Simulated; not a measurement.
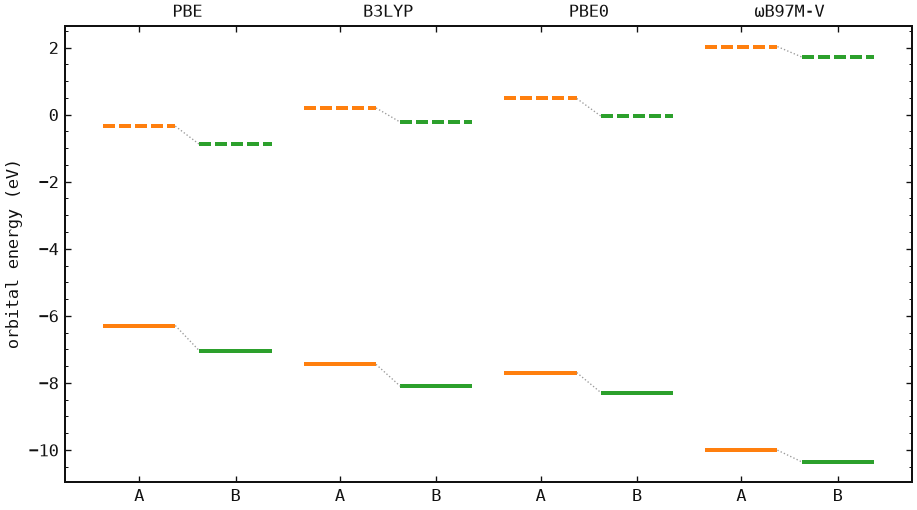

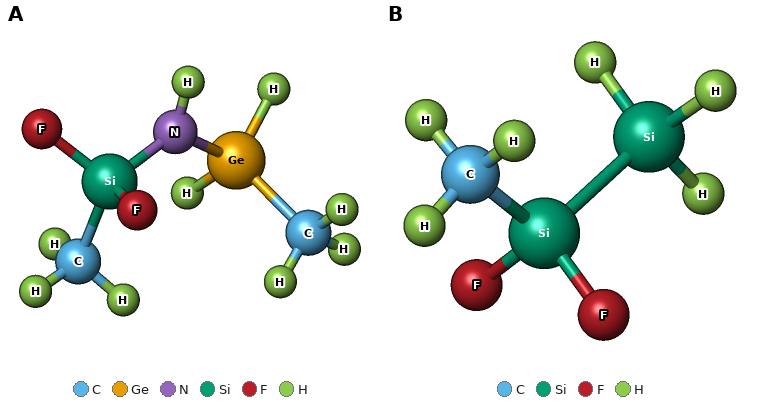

One change: A, C₂H₉F₂GeNSi (SMILES [CH3][GeH2][NH][Si](C)(F)F), becomes B, CH₆F₂Si₂ (SMILES C[Si](F)(F)[SiH3]). CH₆GeN (bound through N) on Si is replaced by SiH₃. HOMO (solid) and LUMO (dashed) computed in def2-TZVPP at PBE0-D4/def2-TZVP geometries, both minima by their frequencies, gas phase. Empty levels above zero depend strongly on the basis.

### What does the change do to HOMO and LUMO?

PBE: the HOMO falls by 0.75 eV, the LUMO falls by 0.54 eV, and the separation goes from 5.95 to 6.16 eV. B3LYP: the HOMO falls by 0.65 eV, the LUMO falls by 0.42 eV, and the separation goes from 7.65 to 7.87 eV. PBE0: the HOMO falls by 0.59 eV, the LUMO falls by 0.52 eV, and the separation goes from 8.17 to 8.24 eV. ωB97M-V: the HOMO falls by 0.35 eV, the LUMO falls by 0.31 eV, and the separation goes from 12.03 to 12.07 eV.

### Do the functionals agree on the effect?

They agree on the direction for both levels; the HOMO shift lies between −0.75 and −0.35 eV and the LUMO shift between −0.54 and −0.31 eV, while the separations themselves differ by up to 6.1 eV between functionals.

Note: one conformer of each flexible molecule.
